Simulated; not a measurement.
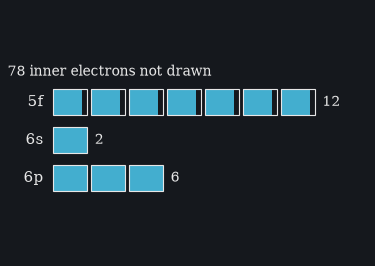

Fig. 1: The outer shells as the input fills them: a box for each of the 2l + 1 orbitals, shaded by the share of the shell that is filled, with the electron count at the right.

Atomic calculation, with input and output: Fm²⁺

System: the fermium ion Fm²⁺ in the configuration [Rn] 5f12 (high spin).
Method: scalar-relativistic Kohn-Sham, SCAN, spin-polarised, spherical densities, finite nucleus (the in-house radial solver).

**The input**
```
Z 100
configuration [Rn] 5f12
relativity scalar-relativistic
functional scan,scan
spin polarised
nucleus finite rms 5.8852 fm
c 137.035999084
mixing 0.2
max_iterations 54
```

Energies in input and log are in hartree, lengths in bohr (the nuclear radius in fm).

The run was one of a batch that the task file lists, launched with:
```bash
python <driver script> task.json out
```

**The program's output**
```
1s      1   1.0000       -5244.85485372
2s      1   1.0000       -1015.39268977
2p      1   3.0000        -816.12394785
3s      1   1.0000        -264.03871530
3p      1   3.0000        -209.59684532
3d      1   5.0000        -168.18235229
4s      1   1.0000         -71.11174218
4p      1   3.0000         -53.34464956
4d      1   5.0000         -37.48992032
4f      1   7.0000         -21.50703647
5s      1   1.0000         -16.75984145
5p      1   3.0000         -11.09090480
5d      1   5.0000          -5.65477799
5f      1   7.0000          -0.74690878
6s      1   1.0000          -2.74315458
6p      1   3.0000          -1.47782874
1s      2   1.0000       -5244.85502904
2s      2   1.0000       -1015.39189791
2p      2   3.0000        -816.12321873
3s      2   1.0000        -264.02983200
3p      2   3.0000        -209.58639886
3d      2   5.0000        -168.17272117
4s      2   1.0000         -71.10437145
4p      2   3.0000         -53.33838492
4d      2   5.0000         -37.48218993
4f      2   7.0000         -21.49440272
5s      2   1.0000         -16.71926934
5p      2   3.0000         -11.03957390
5d      2   5.0000          -5.60064208
5f      2   5.0000          -0.70289718
6s      2   1.0000          -2.72048444
6p      2   3.0000          -1.45461944
Etot -34697.17590624261
Ekin 42396.557758724535
Encl -89254.4488335452
Eh 12712.255383079932
Exc -551.5402145018757
err 5.378928851414116e-06
it 15
```

**Outcome**

| quantity | value |
| --- | --- |
| outcome | converged |
| total energy | −34697.1759 hartree |
| kinetic energy | 42396.5578 hartree |
| electron–nucleus energy | −89254.4488 hartree |
| Hartree energy | 12712.2554 hartree |
| exchange–correlation energy | −551.540215 hartree |
| radius at density 0.001 e/bohr³ | 3.49 bohr |
| SCF iterations | 15 |
| hardware | 1 thread of Arm Neoverse N1, 40 GiB of memory available, shared host |

**What is odd here**

A numerical setting was moved from its usual value: mixing factor beta = 0.2. The program ran to the end, and its total energy equals that of the same run with the usual input (−34697.17591 hartree) within 10⁻⁵ hartree, so the oddity leaves no trace in it.

Time and hardware: of two timed runs behind this, the shorter took 0.42 s of wall time and the longer 0.49 s, on one thread of Arm Neoverse N1. The machines were shared, so the times are rough.
